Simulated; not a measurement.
# SiSbO4: one candidate structure

Aim: relax SiSbO4 from this start, HoCdCu4 type (F-43m, No. 216), and see where it ends.

Method: DFT PBE, scalar-relativistic, plane waves, PAW.

## 1. The structure to begin with

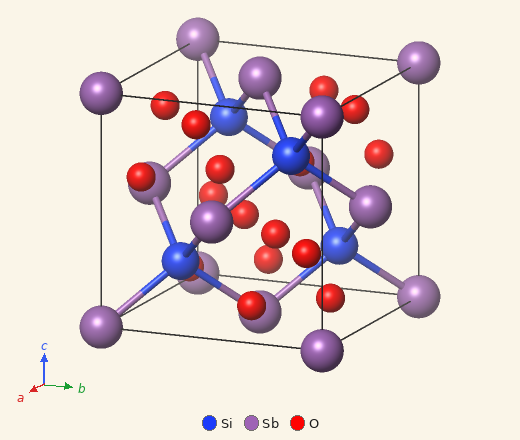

The starting structure, seen slightly off an axis (silicon blue, antimony purple, oxygen red). Atoms on the faces are drawn again on the opposite ones. The cell drawn here is the conventional one.

Coordinates:

```
CELL_PARAMETERS angstrom
0.00000 3.24130 3.24130
3.24130 0.00000 3.24130
3.24130 3.24130 0.00000
ATOMIC_POSITIONS crystal
Si 0.25000 0.25000 0.25000
Sb 0.00000 0.00000 0.00000
O 0.62577 0.12269 0.62577
O 0.62577 0.62577 0.12269
O 0.62577 0.62577 0.62577
O 0.12269 0.62577 0.62577
```

## 2. Probe: one point at the start

input.yaml reads:

```yaml
crystal:
  lattice:
    - [0.0, 3.2413023424, 3.2413023424]
    - [3.2413023424, 0.0, 3.2413023424]
    - [3.2413023424, 3.2413023424, 0.0]
  atoms:
    - { symbol: Si, position: [0.25, 0.25, 0.25] }
    - { symbol: Sb, position: [0.0, 0.0, 0.0] }
    - { symbol: O, position: [0.62577, 0.12269, 0.62577] }
    - { symbol: O, position: [0.62577, 0.62577, 0.12269] }
    - { symbol: O, position: [0.62577, 0.62577, 0.62577] }
    - { symbol: O, position: [0.12269, 0.62577, 0.62577] }
basis:
  ecutwfc: 420
kpoints:
  mp_grid: { grid: [6, 6, 6] }
hamiltonian:
  xc: pbe
scf:
  occupations: { method: gaussian, width: 0.1 }
  lower_state_search: "off"
output:
  forces: true
  stress: true
  eigenvalues: true
```

Command:

```
dft run input.yaml --threads 1 --pin off --max-ram 2560MiB --backend cpu --events-out ev --progress --plain --runs-dir out
```

What it wrote (excerpt; [...] marks lines left out):

```text
Warning: RAYON_NUM_THREADS=1 ignored (pool sized by the plan → 1); use --threads N
[...]
Pseudopotentials: kind: paw
Pseudopotential: Si, paw, valence charge 4, recommended cutoff 420 eV (normal), Si.paw
Pseudopotential: Sb, paw, valence charge 15, recommended cutoff 420 eV (normal), Sb.paw
Pseudopotential: O, paw, valence charge 6, recommended cutoff 420 eV (normal), O.paw
Functional definition: PBE
[...]
Crystal: 6 atoms, lattice volume = 68.107 Å³
Basis set: ecut = 420 eV, 1363 PW (Γ), exchange–correlation on 64×64×64 points (8 copies of the dense FFT grid, shifted against one another)
Bands: 28, of which v1, the nominal top of the filled ones, is band 22 counted from 1 (21 counted from 0)
Symmetry: 24 space group operations
Space group: F-43m (ITA 216), of the structure as read, at distance tolerance 4.1e-5 Å
k-points: 16 of 216 (time reversal used)
[...]
SCF iter   1: F=—  HF=-9373.999483 eV  |F-HF|=—  |Δ(HF+E_count)|=         —  Δρ=1.81e-2  dr2=2.26e-1  ethr=1.77e-3  ⟨swp⟩=6.2  Hψ=2041  notcnv=0
[...]
SCF iter   7: F=-9373.958599 eV  HF=-9373.958599 eV  |F-HF|=2.85e-9  |Δ(HF+E_count)|=   3.03e-8  Δρ=3.21e-6  dr2=6.26e-9  ethr=2.33e-10  ⟨swp⟩=4.2  Hψ=1443  notcnv=0
[...]
SCF converged after 7 iterations
Free energy (F): -9373.958599 eV
[...]
E sigma→0 (E₀):  -9373.939847 eV
Entropy (-TS):   -0.037503 eV (-6.250 meV/atom)
Fermi energy:    9.805234 eV
[...]
--- Forces (eV/Å), atoms counted from 1 ---
  atom   1  Si    -0.00000000     0.00000000     0.00000000
  atom   2  Sb     0.00000000    -0.00000000     0.00000000
  atom   3  O      0.09767004    -0.09767004     0.09767004
  atom   4  O      0.09767004     0.09767004    -0.09767004
  atom   5  O     -0.09767004    -0.09767004    -0.09767004
  atom   6  O     -0.09767004     0.09767004     0.09767004
[...]
--- Stress (GPa, compression-positive) ---
        0.691058       0.000000       0.000000
        0.000000       0.691058      -0.000000
        0.000000      -0.000000       0.691058
  P = ⅓ Tr σ = 0.6911 GPa (6.911 kbar)
--- Band table (eV; the first three rows and the last of 16) ---
  k-point 0: bands = ["-20.1930", "-20.1930", "-20.1930", "-20.1700", "-20.1700", "-10.1406", "-6.7160", "-6.7160", "-6.7160", "0.2262", "3.1146", "4.0163", "4.0163", "4.0163", "5.7509", "5.7509", "6.9297", "8.2758", "8.2758", "8.2758", "9.4791", "9.4791", "9.4791", "10.3067", "10.3067", [...]
[...]
```

It took 3.9 s on 1 thread of Arm Neoverse V1, shared host; peak memory 0.3 GiB.

The probe gives pressure 0.7 GPa, largest force 0.17 eV/Å, gap on this mesh none (metal). By this gap the next run takes a mesh of 10×10×10.

(Continued in part 2 of 2.)
